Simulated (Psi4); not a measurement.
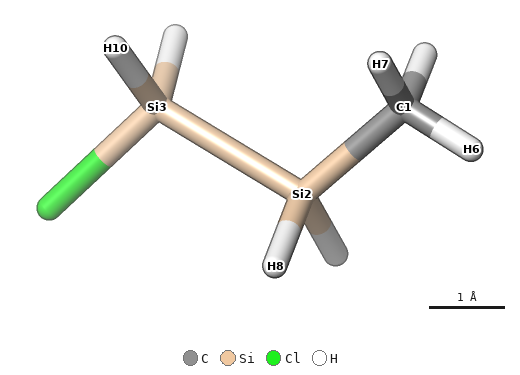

Fig. 1: The structure as given in the input (stick view, seen at a tilt; atoms are numbered from 1 in the order of the input). Bond lengths as drawn: Cl–Si 2.07 Å, C–H 1.09 Å, C–Si 1.88 Å, H–Si 1.49 Å and Si–Si 2.34 Å.

Run report: CH₇ClSi₂, single-point calculation

The run: single-point calculation of CH₇ClSi₂. Method and program: wB97X-D/def2-SVPD, RKS (Psi4 1.11).

The geometry comes from this level: PBE0-D4/def2-TZVP.

### Input file (job.py)
```python
import psi4

psi4.set_memory('1600 MB')
psi4.set_num_threads(1)
psi4.core.set_output_file('ch7clsi2.out', False)

m = psi4.geometry("""
0 1
C     -0.678900     1.645700     0.279900
Si    -0.473800     0.059900    -0.701800
Si     0.951800    -1.442200     0.388900
Cl     1.133200    -3.151300    -0.758900
H     -1.106900     1.443800     1.264100
H     -1.345300     2.334100    -0.244900
H      0.281900     2.145300     0.420800
H      0.103800     0.342100    -2.044800
H     -1.787100    -0.614900    -0.894200
H      2.316900    -0.884800     0.579400
H      0.429600    -1.850800     1.719500
symmetry c1
""")

psi4.set_options({
    'basis': 'def2-SVPD',
    'scf_type': 'df',
    'level_shift': 0.5,
})

energy_value, wavefunction = psi4.energy("WB97X-D", return_wfn=True)
print(f'total energy {energy_value:.8f} hartree = {energy_value * 27.211386:.5f} eV')
```

Hardware: 1 thread of AMD EPYC (Zen 5), 16 GiB of memory available, shared host.

Run as:
```bash
python job.py
```

### The program's output
```
=> Loading Basis Set <=

    Name: DEF2-SVPD
    Role: ORBITAL
    Keyword: BASIS

   => WB97X-D: Empirical Dispersion <=

    Chai and Head-Gordon Dispersion Correction

        s6 =       1.000000

         ---------------------------------------------------------
                                   SCF
                              RKS Reference
                        1 Threads,   1525 MiB Core
         ---------------------------------------------------------

  ==> Geometry <==

    Molecular point group: c1
    Full point group: C1

    Geometry (in Angstrom), charge = 0, multiplicity = 1:

       Center              X                  Y                   Z               Mass
    ------------   -----------------  -----------------  -----------------  -----------------
         C           -1.076591520674     2.793060727676     0.562929608364    12.000000000000
         SI          -0.871491520674     1.207260727676    -0.418770391636    27.976926534650
         SI           0.554108479326    -0.294839272324     0.671929608364    27.976926534650
         CL           0.735508479326    -2.003939272324    -0.475870391636    34.968852682000
         H           -1.504591520674     2.591160727676     1.547129608364     1.007825032230
         H           -1.742991520674     3.481460727676     0.038129608364     1.007825032230
         H           -0.115791520674     3.292660727676     0.703829608364     1.007825032230
         H           -0.293891520674     1.489460727676    -1.761770391636     1.007825032230
         H           -2.184791520674     0.532460727676    -0.611170391636     1.007825032230
         H            1.919208479326     0.262560727676     0.862429608364     1.007825032230
         H            0.031908479326    -0.703439272324     2.002529608364     1.007825032230

  Running in c1 symmetry.

  Rotational constants: A =      0.31281  B =      0.04426  C =      0.04015 [cm^-1]
  Rotational constants: A =   9377.93164  B =   1326.85041  C =   1203.51998 [MHz]
  Nuclear repulsion =  262.849092404268902

  Charge       = 0
  Multiplicity = 1
  Electrons    = 58
  Nalpha       = 29
  Nbeta        = 29

  ==> Algorithm <==

  SCF Algorithm Type is DF.
  DIIS enabled.
  MOM disabled.
  Fractional occupation disabled.
  Guess Type is SAD.
  Energy threshold   = 1.00e-06
  Density threshold  = 1.00e-06
  Integral threshold = 1.00e-12

  ==> Primary Basis <==

  Basis Set: DEF2-SVPD
    Blend: DEF2-SVPD
    Number of shells: 67
    Number of basis functions: 151
    Number of Cartesian functions: 159
    Spherical Harmonics?: true
    Max angular momentum: 2

  ==> DFT Potential <==

   => LibXC <=

    Version 7.1.2

   => Composite Functional: WB97X-D <=

    wB97X-D Hyb-GGA Exchange-Correlation Functional

    Deriv               =              1
    GGA                 =           TRUE
    Meta                =          FALSE

    Exchange Hybrid     =           TRUE
    MP2 Hybrid          =          FALSE

   => Exchange-Correlation Functionals <=

    1.0000   wB97X-D range-separated functional

   => Exact (HF) Exchange <=

    0.7780            HF,LR [omega = 0.2000]
    0.2220               HF

   => LibXC Density Thresholds  <==

    XC_HYB_GGA_XC_WB97X_D:  1.00E-14

   => Molecular Quadrature <=

    Radial Scheme          =       TREUTLER
    Pruning Scheme         =           NONE
    Nuclear Scheme         =       TREUTLER

    Blocking Scheme        =         OCTREE
    BS radius alpha        =              1
    Pruning alpha          =              1
    Radial Points          =             75
    Spherical Points       =            302
    Total Points           =         237322
    Total Blocks           =           1814
    Max Points             =            256
    Max Functions          =            148
    Weights Tolerance      =       1.00E-15

   => Loading Basis Set <=

    Name: (DEF2-SVPD AUX)
    Role: JKFIT
    Keyword: DF_BASIS_SCF

  ==> Integral Setup <==

  DFHelper Memory: AOs need 0.295 GiB; user supplied 0.295 GiB.
  SCF_SUBTYPE=INCORE selected. In-core MEM_DF algorithm will be used.
  Using in-core AOs.

  ==> MemDFJK: Density-Fitted J/K Matrices <==

    J tasked:                   Yes
    K tasked:                   Yes
    wK tasked:                  Yes
    Omega:                2.000E-01
    Memory [MiB]:               302
    Algorithm:                 Core
    Schwarz Cutoff:           1E-12
    Mask sparsity (%):       3.3420
    Fitting Condition:        1E-10

   => Auxiliary Basis Set <=

  Basis Set: (DEF2-SVPD AUX)
    Blend: DEF2-UNIVERSAL-JKFIT
    Number of shells: 181
    Number of basis functions: 585
    Number of Cartesian functions: 694
    Spherical Harmonics?: true
    Max angular momentum: 4

  Cached 50.0% of DFT collocation blocks in 0.417 [GiB].

  Minimum eigenvalue in the overlap matrix is 2.6962906844E-04.
  Reciprocal condition number of the overlap matrix is 3.0098112280E-05.
    Using symmetric orthogonalization.

  ==> Pre-Iterations <==

  SCF Guess: Superposition of Atomic Densities via on-the-fly atomic UHF (no occupation information).

   -------------------------
    Irrep   Nso     Nmo
   -------------------------
     A        151     151
   -------------------------
    Total     151     151
   -------------------------

  ==> Iterations <==

                           Total Energy        Delta E     RMS |[F,P]|

   @DF-RKS iter SAD: -1080.59858693107685   -1.08060e+03   0.00000e+00
   @DF-RKS iter   1: -1081.06909538476975   -4.70508e-01   3.16935e-03 ADIIS/DIIS
   @DF-RKS iter   2: -1081.12135949085837   -5.22641e-02   2.39610e-03 ADIIS/DIIS
   @DF-RKS iter   3: -1081.19158416756386   -7.02247e-02   1.79753e-04 ADIIS/DIIS
   @DF-RKS iter   4: -1081.19222290128300   -6.38734e-04   6.07787e-05 DIIS
   @DF-RKS iter   5: -1081.19229977989949   -7.68786e-05   1.36188e-05 DIIS
   @DF-RKS iter   6: -1081.19230426816694   -4.48827e-06   2.92915e-06 DIIS
   @DF-RKS iter   7: -1081.19230451802309   -2.49856e-07   1.00283e-06 DIIS
   @DF-RKS iter   8: -1081.19230454020521   -2.21821e-08   2.99722e-07 DIIS
  Energy and wave function converged.

  ==> Post-Iterations <==

   Electrons on quadrature grid:
      Ntotal   =   58.0000168022 ; deviation = 1.680e-05

    Orbital Energies [Eh]
    ---------------------

    Doubly Occupied:

       1A   -101.681426     2A    -66.300596     3A    -66.268402
       4A    -10.299301     5A     -9.586141     6A     -7.337874
       7A     -7.331625     8A     -7.331608     9A     -5.430011
      10A     -5.400160    11A     -3.780377    12A     -3.776501
      13A     -3.776167    14A     -3.748183    15A     -3.747754
      16A     -3.747443    17A     -0.924290    18A     -0.806850
      19A     -0.652795    20A     -0.590871    21A     -0.511216
      22A     -0.507635    23A     -0.474021    24A     -0.468003
      25A     -0.433850    26A     -0.422853    27A     -0.418901
      28A     -0.394878    29A     -0.359250

    Virtual:

      30A      0.039105    31A      0.074508    32A      0.076498
      33A      0.078658    34A      0.105707    35A      0.108327
      36A      0.121455    37A      0.130910    38A      0.133450
      39A      0.141311    40A      0.142811    41A      0.160030
      42A      0.166110    43A      0.176454    44A      0.180902
      45A      0.189778    46A      0.201513    47A      0.215053
      48A      0.221924    49A      0.229910    50A      0.245280
      51A      0.259357    52A      0.263582    53A      0.283256
      54A      0.290134    55A      0.298637    56A      0.316231
      57A      0.320236    58A      0.327242    59A      0.330407
      60A      0.349526    61A      0.358912    62A      0.365554
      63A      0.377861    64A      0.379037    65A      0.390777
      66A      0.391954    67A      0.400534    68A      0.409326
      69A      0.412658    70A      0.423433    71A      0.425614
      72A      0.431028    73A      0.445816    74A      0.446536
      75A      0.447365    76A      0.458908    77A      0.473920
      78A      0.485579    79A      0.499137    80A      0.508557
      81A      0.527869    82A      0.532205    83A      0.547211
      84A      0.555993    85A      0.559282    86A      0.563056
      87A      0.582305    88A      0.601298    89A      0.628252
      90A      0.670932    91A      0.679701    92A      0.719152
      93A      0.747090    94A      0.752869    95A      0.793919
      96A      0.797531    97A      0.810340    98A      0.843228
      99A      0.850861   100A      0.864920   101A      0.873136
     102A      0.886672   103A      0.900141   104A      0.919708
     105A      0.957949   106A      0.992849   107A      0.995659
     108A      1.042707   109A      1.049263   110A      1.055298
     111A      1.077109   112A      1.084532   113A      1.092515
     114A      1.117097   115A      1.129316   116A      1.155254
     117A      1.173675   118A      1.191306   119A      1.235854
     120A      1.249208   121A      1.259777   122A      1.274731
     123A      1.327427   124A      1.337869   125A      1.591338
     126A      1.666716   127A      1.669139   128A      1.743502
     129A      1.763326   130A      1.783617   131A      1.852019
     132A      1.864955   133A      1.889860   134A      1.890202
     135A      1.957034   136A      1.973181   137A      1.992718
     138A      1.993535   139A      2.085827   140A      2.120521
     141A      2.133750   142A      2.185326   143A      2.227860
     144A      2.339809   145A      2.355933   146A      2.425355
     147A      2.595313   148A      2.605440   149A      2.877503
     150A      3.156167   151A      3.156778

    Final Occupation by Irrep:
              A
    DOCC [    29 ]
    NA   [    29 ]
    NB   [    29 ]

  @DF-RKS Final Energy: -1081.19230454020521

   => Energetics <=

    Nuclear Repulsion Energy =            262.8490924042689016
    One-Electron Energy =               -2016.4315977247949832
    Two-Electron Energy =                 728.7137059276793707
    DFT Exchange-Correlation Energy =     -56.3192294492441974
    Empirical Dispersion Energy =          -0.0042756981142274
    VV10 Nonlocal Energy =                  0.0000000000000000
    Total Energy =                      -1081.1923045402049866

Computation Completed

Properties will be evaluated at   0.000000,   0.000000,   0.000000 [a0]

Properties computed using the SCF density matrix

 Multipole Moments:

 ------------------------------------------------------------------------------------
     Multipole            Electronic (a.u.)      Nuclear  (a.u.)        Total (a.u.)
 ------------------------------------------------------------------------------------

 L = 1.  Multiply by 2.5417464519 to convert [e a0] to [Debye]
 Dipole X            :          4.1067894           -4.3278663           -0.2210768
 Dipole Y            :        -11.2296201           12.1162100            0.8865899
 Dipole Z            :         -2.6665505            3.0483499            0.3817994
 Magnitude           :                                                    0.9902966

 ------------------------------------------------------------------------------------

	total time  =         11 seconds =       0.18 minutes
```

### Standard output
```
total energy -1081.19230454 hartree = -29420.74114 eV
```

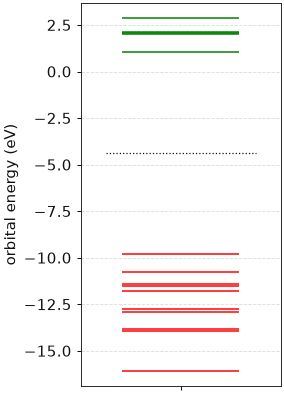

Fig. 2: Orbital energies near the frontier; the dotted line parts filled from empty levels, and levels within 0.02 eV of each other stand side by side. Highest filled −9.78 eV, lowest empty 1.06 eV, 10.84 eV apart.

### Results in brief

| quantity | value |
| --- | --- |
| outcome | converged |
| total energy | −1081.192305 hartree |
| dispersion energy | −0.004276 hartree |
| basis functions | 151 |
| HOMO | −9.78 eV |
| LUMO | 1.06 eV |
| dipole moment | 2.52 D |
| wall time | 13 s |
| peak memory | 0.96 GiB |
